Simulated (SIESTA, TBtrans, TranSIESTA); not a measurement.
# Transport through 7 atomic layers of GaSb(001), Sb-terminated, between W(100) leads (relaxed at zero bias, lead layers held), part 3 of 4

Which level of theory is enough for the transmission of 7 atomic layers of GaSb(001), Sb-terminated, between W(100) leads (relaxed at zero bias, lead layers held)? The current runs along the third cell vector; the first and last atoms are layers of the leads.

SIESTA 5.4.2, TranSIESTA 5.4.2 and TBtrans 5.4.2; PBE, numerical atomic orbitals (DZP), PseudoDojo norm-conserving files converted to PSML; other levels are named step by step (the session's first sound run).

So far. Step 4 (The junction at zero bias): The cycle met its tolerances with 244 electrons missing, so this case is not a sound solution and its transmission is not used. The charge balance is the check that shows it. Step 5 (The junction at zero bias, case periodic cell): Counted from each run's Fermi level, the end layer's on-site energies lie 0.050 eV from those of the bulk electrode, a step that scatters a little.

**6. T(E) at 0 V**

This step: PBE, numerical atomic orbitals (DZP), PseudoDojo norm-conserving files converted to PSML; Hamiltonian of the periodic cell between leads' self-energies (TBtrans 5.4.2).

With the Hamiltonian fixed, the transmission follows on an energy grid along the real axis; no further self-consistency is needed.

TBT.fdf reads:

```
TS.Voltage 0 eV
TBT.HS DEV.TSHS
%block TBT.k
  12 0 0 0.0
  0 12 0 0.0
  0 0 1 0.0
%endblock TBT.k
%block TBT.Contour.line
  from -0.62 eV to 0.62 eV
  delta 0.04 eV
  method mid-rule
%endblock TBT.Contour.line
TBT.T.Bulk true
TBT.DOS.Gf true
TBT.T.Eig 0
TBT.Elecs.Eta 0.0001 eV
%include DEV.fdf
```

The run is started by

```sh
$ OMP_NUM_THREADS=1 mpirun -n 4 tbtrans TBT.fdf > periodic.tbt0.out
```

The program printed:

```text
[set-up: chosen lines alone; mixer, timer, moment and ruler lines and repeats of a warning are left out throughout]
                           *  WELCOME TO TBtrans  *
reinit: Reading from file TBT.fdf
reinit: System Label: DEV
tbt: Number of transport k-points = 74
tbt: Electronic temperature (reference)             =  300.0000 K
tbt: No applied bias
tbt:           >> Electrodes <<
tbt: >> Left
tbt:   Chemical shift                               =    0.000000 eV
tbt:   Electronic temperature                       =  300.000000 K
tbt:   Electrode self-energy imaginary Eta          =  0.1000E-03 eV
tbt: >> Right
tbt:   Chemical shift                               =    0.000000 eV
tbt:   Electronic temperature                       =  300.000000 K
tbt:   Electrode self-energy imaginary Eta          =  0.1000E-03 eV
ts:              >> TBtrans contour <<
 Left principal cell is perfect!
 Right principal cell is perfect!
Region (17): [A]-device
  [ 9 -- 25 ]
  [ 1 -- 8 ]
  [ 9 -- 14 ]
  [ 26 -- 33 ]
  [ 19 -- 25 ]
Region (3): [TRI] device region
tbt: [memory] sum of electrode and sparse: 20.303 MB
tbt: Estimated file size of DEV.TBT.nc: 5.461 MB
[...]
Currents (ensure entire Fermi function window):
Left -> Right, V [V] / I [A]:  0.00000     V /  0.00000     A
Left -> Right, V [V] / P [W]:  0.00000     V /  0.00000     W
```

Elapsed: 3.9 min, on 4 MPI ranks of Arm Neoverse V1, shared host; peak memory 0.25 GiB.

This step gave:

```yaml
transmission_at_the_fermi_level: 0.2454
open_channels_of_the_lead: 2.568
conductance: 0.2595 G₀
conductance_per_area: 9.94e13 S/m²
```

One spin. The transmission by energy, zero at the Fermi level:

| energy (eV) | transmission |
| --- | --- |
| -0.600 | 0.0938 |
| -0.480 | 0.225 |
| -0.320 | 0.209 |
| -0.200 | 0.272 |
| -0.080 | 0.276 |
| -0.040 | 0.288 |
| 0.000 | 0.245 |
| 0.080 | 0.255 |
| 0.200 | 0.257 |
| 0.240 | 0.266 |
| 0.320 | 0.198 |
| 0.480 | 0.215 |
| 0.560 | 0.270 |
| 0.600 | 0.223 |

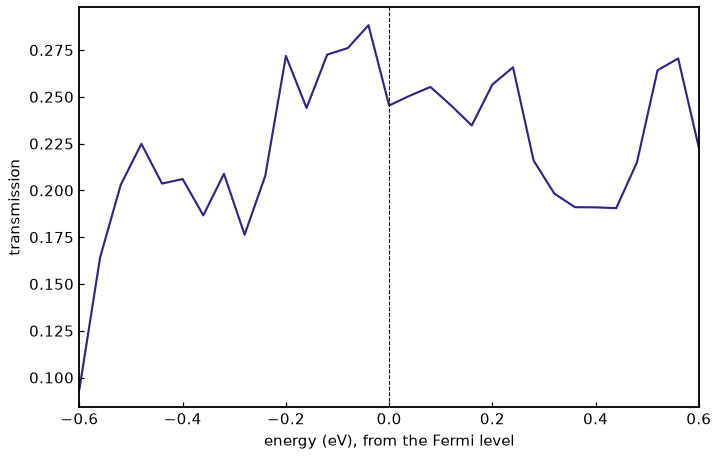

Transmission against energy.

At the mean Fermi level; k in fractions of b1, b2. Transmission by k, the first 40 of 74 rows:

| k1 | k2 | weight | t |
| --- | --- | --- | --- |
| -0.4167 | 0 | 0.01389 | 9.53e-4 |
| -0.3333 | 0 | 0.01389 | 0.8902 |
| -0.25 | 0 | 0.01389 | 0.9183 |
| -0.1667 | 0 | 0.01389 | 0.7328 |
| -0.08333 | 0 | 0.01389 | 0.5497 |
| 0 | 0 | 0.006944 | 0.04884 |
| 0.5 | 0 | 0.006944 | 6.50e-7 |
| -0.4167 | 0.08333 | 0.01389 | 0.1598 |
| -0.3333 | 0.08333 | 0.01389 | 0.6757 |
| -0.25 | 0.08333 | 0.01389 | 0.895 |
| -0.1667 | 0.08333 | 0.01389 | 0.2633 |
| -0.08333 | 0.08333 | 0.01389 | 0.8718 |
| 0 | 0.08333 | 0.01389 | 0.577 |
| 0.08333 | 0.08333 | 0.01389 | 0.8718 |
| 0.1667 | 0.08333 | 0.01389 | 0.2633 |
| 0.25 | 0.08333 | 0.01389 | 0.895 |
| 0.3333 | 0.08333 | 0.01389 | 0.6757 |
| 0.4167 | 0.08333 | 0.01389 | 0.1598 |
| 0.5 | 0.08333 | 0.01389 | 1.08e-7 |
| -0.4167 | 0.1667 | 0.01389 | 0.03992 |
| -0.3333 | 0.1667 | 0.01389 | 0.1223 |
| -0.25 | 0.1667 | 0.01389 | 0.2131 |
| -0.1667 | 0.1667 | 0.01389 | 0.03863 |
| -0.08333 | 0.1667 | 0.01389 | 0.2548 |
| 0 | 0.1667 | 0.01389 | 0.7191 |
| 0.08333 | 0.1667 | 0.01389 | 0.2548 |
| 0.1667 | 0.1667 | 0.01389 | 0.03863 |
| 0.25 | 0.1667 | 0.01389 | 0.2131 |
| 0.3333 | 0.1667 | 0.01389 | 0.1223 |
| 0.4167 | 0.1667 | 0.01389 | 0.03992 |
| 0.5 | 0.1667 | 0.01389 | 2.69e-8 |
| -0.4167 | 0.25 | 0.01389 | 0.003595 |
| -0.3333 | 0.25 | 0.01389 | 0.05412 |
| -0.25 | 0.25 | 0.01389 | 4.82e-5 |
| -0.1667 | 0.25 | 0.01389 | 0.1003 |
| -0.08333 | 0.25 | 0.01389 | 0.8554 |
| 0 | 0.25 | 0.01389 | 0.894 |
| 0.08333 | 0.25 | 0.01389 | 0.8554 |
| 0.1667 | 0.25 | 0.01389 | 0.1003 |
| 0.25 | 0.25 | 0.01389 | 4.82e-5 |

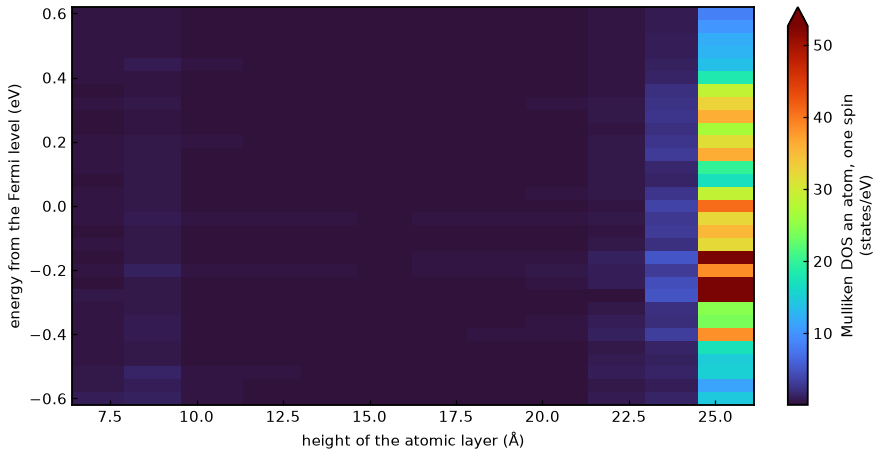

Mulliken DOS an atom, one spin over height of the atomic layer and energy from the Fermi level.

One spin. The open channels of the lead by energy, zero at the Fermi level:

| energy (eV) | open channels of the lead |
| --- | --- |
| -0.600 | 2.43 |
| -0.480 | 2.32 |
| -0.320 | 2.24 |
| -0.200 | 2.32 |
| -0.080 | 2.37 |
| 0.000 | 2.57 |
| 0.080 | 2.60 |
| 0.200 | 2.87 |
| 0.320 | 3.21 |
| 0.480 | 3.62 |
| 0.600 | 3.73 |

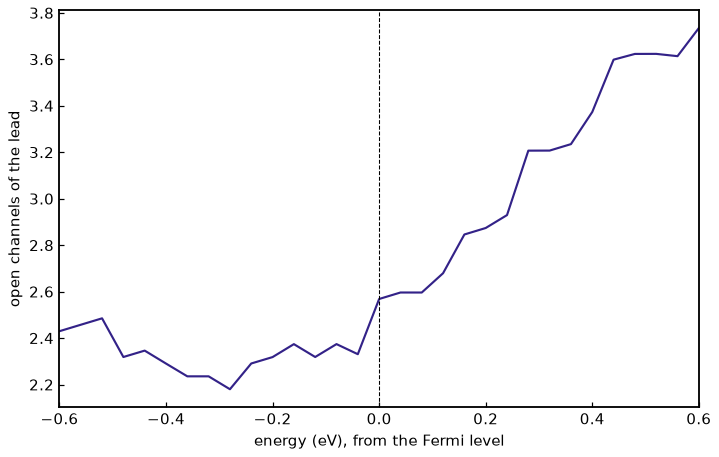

Open channels of the lead against energy.

One spin; device region. Table of density of states, device by energy, zero at the Fermi level; read off at these points:

| energy (eV) | density of states, device (states/eV) |
| --- | --- |
| -0.600 | 38.8 |
| -0.520 | 40.2 |
| -0.400 | 89.6 |
| -0.320 | 57.4 |
| -0.280 | 120 |
| -0.240 | 119 |
| -0.160 | 150 |
| -0.120 | 72.4 |
| -0.040 | 75.3 |
| 0.000 | 92.8 |
| 0.040 | 66.3 |
| 0.120 | 46.6 |
| 0.160 | 82.1 |
| 0.240 | 60.6 |
| 0.320 | 74.3 |
| 0.400 | 42.5 |
| 0.520 | 28.9 |
| 0.600 | 21.6 |

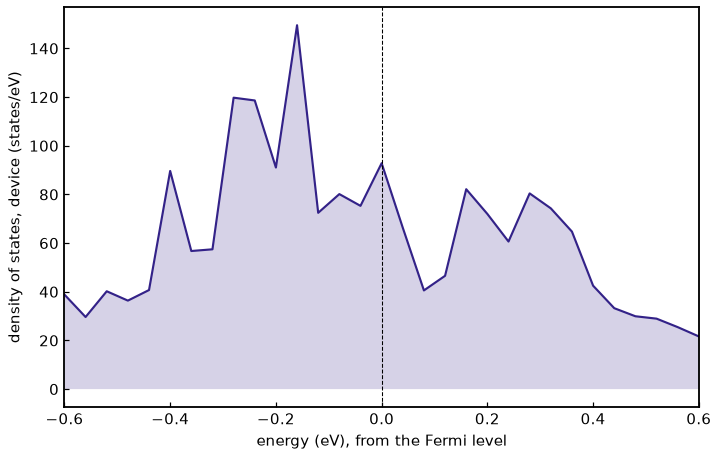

Density of states, device, plotted against energy.

The conductance is 0.260 G0. The layers next to the electrodes carry up to 12 times the density of states of their neighbours, as a mean over the energy window, which a clean join to the bulk electrodes would not give, so these densities of states aren't the junction's own. In two junctions of this kind that were run again with their own Hamiltonian in the electrode layers, the excess vanished and the conductance moved by 4 and 5 % (one of them with a smaller broadening too); single k-points can move more. By hand: With G0 = 2e²/h = 77.48 µS, G = 0.260 × 77.48 µS = 20.1 µS, a resistance of 49.7 kΩ a cell. Per area that is a resistance of 0.0101 Ω µm², or 9.02 fΩ m² once the contact resistance of the lead's 2.506 channels (thermal mean) is taken off.

**7. The junction at zero bias, case basis SZP, periodic cell**

This step: PBE, numerical atomic orbitals (SZP), PseudoDojo norm-conserving files converted to PSML; periodic run of the junction (SIESTA 5.4.2).

Changed here: basis SZP, periodic cell. A smaller basis is cheaper as a rule and a larger one more complete; the conductance shows what that is worth. The electrode was run again at this level first.

DEV.fdf reads:

```
SystemLabel DEV
NumberOfAtoms 33
NumberOfSpecies 3
%block ChemicalSpeciesLabel
  1 74 W
  2 51 Sb
  3 31 Ga
%endblock ChemicalSpeciesLabel
LatticeConstant 1.0 Ang
%block LatticeVectors
  4.497199 0.000000 0.000000
  0.000000 4.497199 0.000000
  0.000000 0.000000 32.459821
%endblock LatticeVectors
AtomicCoordinatesFormat Ang
%block AtomicCoordinatesAndAtomicSpecies
  0.000000 0.000000 0.795000 1
  2.248600 2.248600 0.795000 1
  2.248600 0.000000 2.385000 1
  0.000000 2.248600 2.385000 1
  0.000000 0.000000 3.975000 1
  2.248600 2.248600 3.975000 1
  2.248600 0.000000 5.565000 1
  0.000000 2.248600 5.565000 1
  -0.000000 -0.000000 7.137636 1
  2.248598 2.248599 7.189756 1
  2.248601 -0.000001 8.670351 1
  -0.000000 2.248601 8.661437 1
  0.000000 0.000004 10.426753 2
  2.248602 0.000001 12.235246 3
  2.248597 2.248600 13.823173 2
  -0.000004 2.248602 15.433452 3
  -0.000001 0.000000 17.043736 2
  2.248599 -0.000002 18.615606 3
  2.248597 2.248598 20.428467 2
  2.248605 0.000000 22.194961 1
  -0.000003 2.248601 22.200765 1
  -0.000001 0.000003 23.675419 1
  2.248598 2.248603 23.730151 1
  2.248602 0.000017 25.305863 1
  -0.000018 2.248588 25.305994 1
  0.000000 0.000000 26.894821 1
  2.248600 2.248600 26.894821 1
  2.248600 0.000000 28.484821 1
  0.000000 2.248600 28.484821 1
  0.000000 0.000000 30.074821 1
  2.248600 2.248600 30.074821 1
  2.248600 0.000000 31.664821 1
  0.000000 2.248600 31.664821 1
%endblock AtomicCoordinatesAndAtomicSpecies
XC.Functional GGA
XC.Authors PBE
PAO.BasisSize SZP
PAO.EnergyShift 0.01 Ry
PAO.SplitNorm 0.15
Mesh.Cutoff 300 Ry
ElectronicTemperature 300 K
Spin non-polarized
MaxSCFIterations 200
SCF.MustConverge true
SCF.DM.Tolerance 0.0001
SCF.H.Tolerance 0.001 eV
SCF.Mixer.Method Pulay
SCF.Mixer.Weight 0.05
SCF.Mixer.History 10
WriteMullikenPop 1
%block kgrid.MonkhorstPack
  6 0 0 0.0
  0 6 0 0.0
  0 0 2 0.0
%endblock kgrid.MonkhorstPack
%block TS.Elecs
  Left
  Right
%endblock TS.Elecs
%block TS.Elec.Left
  HS ELEC.TSHS
  DM-init bulk
  chemical-potential Left
  semi-inf-direction -A3
  electrode-position 1
  bulk true
  Eta 0.0001 eV
  Out-of-core true
  tbt.Out-of-core false
%endblock TS.Elec.Left
%block TS.Elec.Right
  HS ELEC.TSHS
  DM-init bulk
  chemical-potential Right
  semi-inf-direction +A3
  electrode-position end -1
  bulk true
  Eta 0.0001 eV
  Out-of-core true
  tbt.Out-of-core false
%endblock TS.Elec.Right
%block TS.ChemPots
  Left
  Right
%endblock TS.ChemPots
%block TS.ChemPot.Left
  mu V/2
  contour.eq
    begin
      C-Left
      T-Left
    end
%endblock TS.ChemPot.Left
%block TS.Contour.C-Left
  part circle
  from -100.0 eV + V/2 to -10 kT + V/2
  points 40
  method g-legendre
%endblock TS.Contour.C-Left
%block TS.Contour.T-Left
  part tail
  from prev to inf
  points 10
  method g-fermi
%endblock TS.Contour.T-Left
%block TS.ChemPot.Right
  mu -V/2
  contour.eq
    begin
      C-Right
      T-Right
    end
%endblock TS.ChemPot.Right
%block TS.Contour.C-Right
  part circle
  from -100.0 eV - V/2 to -10 kT - V/2
  points 40
  method g-legendre
%endblock TS.Contour.C-Right
%block TS.Contour.T-Right
  part tail
  from prev to inf
  points 10
  method g-fermi
%endblock TS.Contour.T-Right
TS.Elecs.Neglect.Principal true
TS.Contours.Eq.Pole 2.5 eV
%block TS.Contours.nEq
  neq
%endblock TS.Contours.nEq
%block TS.Contour.nEq.neq
  part line
  from -|V|/2 - 5 kT to |V|/2 + 5 kT
  delta 0.02 eV
  method mid-rule
%endblock TS.Contour.nEq.neq
Diag.ParallelOverK true
SaveElectrostaticPotential true
DM.UseSaveDM true
SolutionMethod diagon
TS.HS.Save true
```

The run is started by

```sh
$ OMP_NUM_THREADS=1 mpirun -n 4 siesta DEV.fdf > szp.scf0.out
```

The program printed:

```text
[...]
initatomlists: Number of atoms, orbitals, and projectors:     33   436   958
siesta: k-grid: Number of k-points = 46
Attempting to read DM from file... Failed...
InitMesh: MESH = 48 x 48 x 360 = 829440
[...]
iscf     Eharris(eV)        E_KS(eV)     FreeEng(eV)     dDmax    Ef(eV) dHmax(eV)
[...]
scf:   25   -69768.916327   -69768.916325   -69768.962293  0.000098 -3.274186  0.001351
   scf:   26   -69768.916330   -69768.916327   -69768.962294  0.000033 -3.274167  0.001153
   scf:   27   -69768.916332   -69768.916330   -69768.962294  0.000025 -3.274181  0.001317
   scf:   28   -69768.916339   -69768.916334   -69768.962295  0.000039 -3.274220  0.000726
[...]
SCF Convergence by DM+H criterion
max |DM_out - DM_in|         :     0.0000385739
max |H_out - H_in|      (eV) :     0.0007263796
SCF cycle converged after 28 iterations
siesta:         Total =  -69768.916334
siesta:         Fermi =      -3.274220
Job completed
```

Wall time 2.7 min (4 MPI ranks); peak memory 1.3 GiB.

Counted from each run's Fermi level, the end layer's on-site energies lie 0.052 eV from those of the bulk electrode, a step that scatters a little.

**8. T(E) at 0 V (run 2)**

This step: PBE, numerical atomic orbitals (SZP), PseudoDojo norm-conserving files converted to PSML; Hamiltonian of the periodic cell between leads' self-energies (TBtrans 5.4.2).

TBT.fdf is that of step 6.

The run is started by

```sh
$ OMP_NUM_THREADS=1 mpirun -n 4 tbtrans TBT.fdf > szp.tbt0.out
```

The program printed:

```text
[set-up: chosen lines alone; mixer, timer, moment and ruler lines and repeats of a warning are left out throughout]
                           *  WELCOME TO TBtrans  *
reinit: Reading from file TBT.fdf
reinit: System Label: DEV
tbt: Number of transport k-points = 74
tbt: Electronic temperature (reference)             =  300.0000 K
tbt: No applied bias
tbt:           >> Electrodes <<
tbt: >> Left
tbt:   Chemical shift                               =    0.000000 eV
tbt:   Electronic temperature                       =  300.000000 K
[...]
tbt:   Electronic temperature                       =  300.000000 K
tbt:   Electrode self-energy imaginary Eta          =  0.1000E-03 eV
ts:              >> TBtrans contour <<
 Left principal cell is perfect!
 Right principal cell is perfect!
Region (17): [A]-device
  [ 9 -- 25 ]
  [ 1 -- 8 ]
  [ 9 -- 14 ]
  [ 26 -- 33 ]
  [ 19 -- 25 ]
Region (3): [TRI] device region
tbt: [memory] sum of electrode and sparse: 11.249 MB
tbt: Estimated file size of DEV.TBT.nc: 3.850 MB
[...]
Currents (ensure entire Fermi function window):
Left -> Right, V [V] / I [A]:  0.00000     V /  0.00000     A
Left -> Right, V [V] / P [W]:  0.00000     V /  0.00000     W
```

It took 78 s on 4 MPI ranks; peak memory 0.21 GiB.

One spin. Table of transmission by energy, zero at the Fermi level:

| energy (eV) | transmission |
| --- | --- |
| -0.600 | 0.0779 |
| -0.520 | 0.202 |
| -0.480 | 0.234 |
| -0.400 | 0.168 |
| -0.320 | 0.211 |
| -0.240 | 0.186 |
| -0.120 | 0.255 |
| -0.040 | 0.305 |
| 0.000 | 0.246 |
| 0.040 | 0.253 |
| 0.120 | 0.233 |
| 0.240 | 0.206 |
| 0.320 | 0.159 |
| 0.400 | 0.164 |
| 0.520 | 0.190 |
| 0.560 | 0.265 |
| 0.600 | 0.239 |

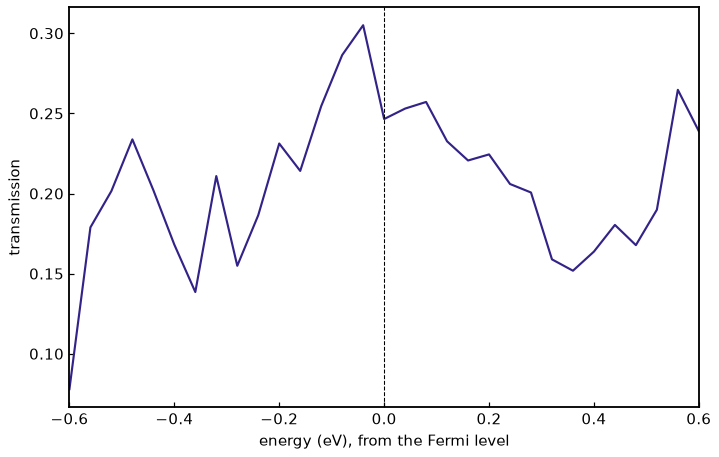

Transmission against energy.

The conductance is 0.264 G0, 1.8 % over that of the case periodic cell. Per area that is a resistance of 0.00988 Ω µm², or 8.82 fΩ m² once the contact resistance of the lead's 2.459 channels (thermal mean) is taken off.

**9. Self-consistent junction, 0 V, case functional LDA, periodic cell**

This step: LDA, numerical atomic orbitals (DZP), PseudoDojo norm-conserving files converted to PSML; periodic run of the junction (SIESTA 5.4.2).

Changed here: functional LDA, periodic cell. The functional moves the levels of the channel against the Fermi level. The electrode was run again at this level first.

DEV.fdf, as its differences from that of step 7:

```diff
@@ -50,5 +50,5 @@
 %endblock AtomicCoordinatesAndAtomicSpecies
-XC.Functional GGA
-XC.Authors PBE
-PAO.BasisSize SZP
+XC.Functional LDA
+XC.Authors PW92
+PAO.BasisSize DZP
 PAO.EnergyShift 0.01 Ry
```

The run is started by

```sh
$ OMP_NUM_THREADS=1 mpirun -n 4 siesta DEV.fdf > lda.scf0.out
```

The program printed:

```text
[...]
initatomlists: Number of atoms, orbitals, and projectors:     33   620   958
siesta: k-grid: Number of k-points = 46
Attempting to read DM from file... Failed...
InitMesh: MESH = 48 x 48 x 360 = 829440
[...]
iscf     Eharris(eV)        E_KS(eV)     FreeEng(eV)     dDmax    Ef(eV) dHmax(eV)
[...]
scf:   23   -69791.292826   -69791.292826   -69791.346633  0.000166 -3.562939  0.005990
   scf:   24   -69791.292812   -69791.292820   -69791.346641  0.000187 -3.563261  0.003111
   scf:   25   -69791.292810   -69791.292815   -69791.346642  0.000041 -3.563335  0.001488
   scf:   26   -69791.292808   -69791.292812   -69791.346643  0.000047 -3.563379  0.000805
[...]
SCF Convergence by DM+H criterion
max |DM_out - DM_in|         :     0.0000465273
max |H_out - H_in|      (eV) :     0.0008050657
SCF cycle converged after 26 iterations
siesta:         Total =  -69791.292812
siesta:         Fermi =      -3.563379
Job completed
```

Wall time 5.8 min (4 MPI ranks); peak memory 1.6 GiB.

Counted from each run's Fermi level, the end layer's on-site energies lie 0.048 eV from those of the bulk electrode, a small step on average. The largest force on an atom between the electrode layers is 0.60 eV/Å.

**10. T(E) at 0 V (run 3)**

This step: LDA, numerical atomic orbitals (DZP), PseudoDojo norm-conserving files converted to PSML; Hamiltonian of the periodic cell between leads' self-energies (TBtrans 5.4.2).

TBT.fdf is that of step 8.

The run is started by

```sh
$ OMP_NUM_THREADS=1 mpirun -n 4 tbtrans TBT.fdf > lda.tbt0.out
```

The program printed:

```text
[set-up: chosen lines alone; mixer, timer, moment and ruler lines and repeats of a warning are left out throughout]
                           *  WELCOME TO TBtrans  *
reinit: Reading from file TBT.fdf
reinit: System Label: DEV
tbt: Number of transport k-points = 74
tbt: Electronic temperature (reference)             =  300.0000 K
tbt: No applied bias
tbt:           >> Electrodes <<
tbt: >> Left
tbt:   Chemical shift                               =    0.000000 eV
tbt:   Electronic temperature                       =  300.000000 K
[...]
tbt:   Electronic temperature                       =  300.000000 K
tbt:   Electrode self-energy imaginary Eta          =  0.1000E-03 eV
ts:              >> TBtrans contour <<
 Left principal cell is perfect!
 Right principal cell is perfect!
Region (17): [A]-device
  [ 9 -- 25 ]
  [ 1 -- 8 ]
  [ 9 -- 14 ]
  [ 26 -- 33 ]
  [ 19 -- 25 ]
Region (4): [TRI] device region
tbt: [memory] sum of electrode and sparse: 20.176 MB
tbt: Estimated file size of DEV.TBT.nc: 5.461 MB
[...]
Currents (ensure entire Fermi function window):
Left -> Right, V [V] / I [A]:  0.00000     V /  0.00000     A
Left -> Right, V [V] / P [W]:  0.00000     V /  0.00000     W
```

The job ended after 3.9 min (4 MPI ranks; peak memory 0.25 GiB).

One spin. The transmission by energy, zero at the Fermi level:

| energy (eV) | transmission |
| --- | --- |
| -0.600 | 0.119 |
| -0.520 | 0.215 |
| -0.440 | 0.198 |
| -0.400 | 0.170 |
| -0.320 | 0.177 |
| -0.240 | 0.203 |
| -0.200 | 0.256 |
| -0.160 | 0.235 |
| -0.120 | 0.261 |
| -0.040 | 0.285 |
| 0.000 | 0.239 |
| 0.040 | 0.259 |
| 0.080 | 0.277 |
| 0.120 | 0.259 |
| 0.160 | 0.248 |
| 0.200 | 0.272 |
| 0.240 | 0.256 |
| 0.320 | 0.223 |
| 0.400 | 0.194 |
| 0.440 | 0.216 |
| 0.520 | 0.279 |
| 0.600 | 0.220 |

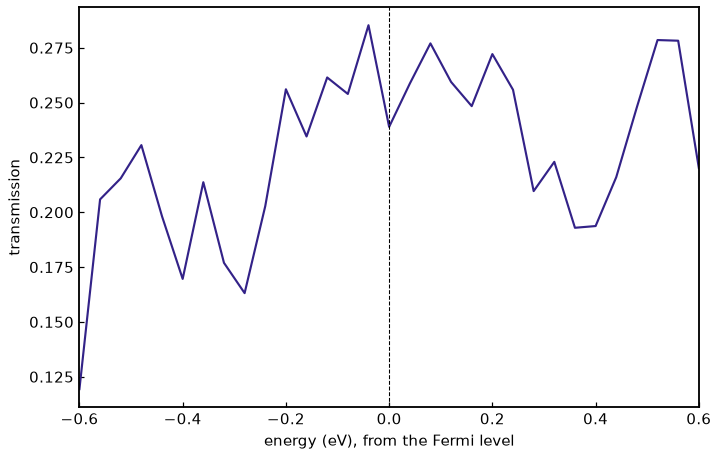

Transmission against energy.

The conductance is 0.258 G0, within 0.5 % of that of the case periodic cell. The layers next to the electrodes carry up to 2.8 times the density of states of their neighbours, as a mean over the energy window, which a clean join to the bulk electrodes would not give, so these densities of states aren't the junction's own. In two junctions of this kind that were run again with their own Hamiltonian in the electrode layers, the excess vanished and the conductance moved by 4 and 5 % (one of them with a smaller broadening too); single k-points can move more. Per area that is a resistance of 0.0101 Ω µm², or 9.11 fΩ m² once the contact resistance of the lead's 2.632 channels (thermal mean) is taken off.

**11. The junction at zero bias**

This step: PBE, numerical atomic orbitals (DZP), PseudoDojo norm-conserving files converted to PSML; periodic run of the junction (SIESTA 5.4.2).

 The transverse mesh named in this case acts in the transmission step alone.

DEV.fdf, as its differences from that of step 9:

```diff
@@ -50,4 +50,4 @@
 %endblock AtomicCoordinatesAndAtomicSpecies
-XC.Functional LDA
-XC.Authors PW92
+XC.Functional GGA
+XC.Authors PBE
 PAO.BasisSize DZP
```

The run is started by

```sh
$ OMP_NUM_THREADS=1 mpirun -n 4 siesta DEV.fdf > dense.scf0.out
```

The program printed:

```text
[...]
initatomlists: Number of atoms, orbitals, and projectors:     33   620   958
siesta: k-grid: Number of k-points = 46
Attempting to read DM from file... Failed...
InitMesh: MESH = 48 x 48 x 360 = 829440
[...]
iscf     Eharris(eV)        E_KS(eV)     FreeEng(eV)     dDmax    Ef(eV) dHmax(eV)
[...]
scf:   24   -69774.361180   -69774.361176   -69774.414322  0.000087 -3.304417  0.002883
   scf:   25   -69774.361178   -69774.361177   -69774.414324  0.000056 -3.304427  0.002303
   scf:   26   -69774.361184   -69774.361181   -69774.414326  0.000148 -3.304505  0.001246
   scf:   27   -69774.361181   -69774.361181   -69774.414327  0.000054 -3.304531  0.000727
[...]
SCF Convergence by DM+H criterion
max |DM_out - DM_in|         :     0.0000539828
max |H_out - H_in|      (eV) :     0.0007267994
SCF cycle converged after 27 iterations
siesta:         Total =  -69774.361181
siesta:         Fermi =      -3.304531
Job completed
```

It took 6 min on 4 MPI ranks; peak memory 1.6 GiB.

Counted from each run's Fermi level, the end layer's on-site energies lie 0.050 eV from those of the bulk electrode, a step that scatters a little.

(Continued in part 4 of 4.)

[Logs are printed without paths, hosts, clocks, repeated set-up lines and the standing remarks that a program may print on its own settings, such as how far it seeks lower states.]

[Hosts, paths, dates, database ids (printed as entryN), source tags and the programs' standing remarks are cut or masked in the printed files.]

[The hand estimate by Mott's formula is printed only where it lies within 25 % of the full integral.]
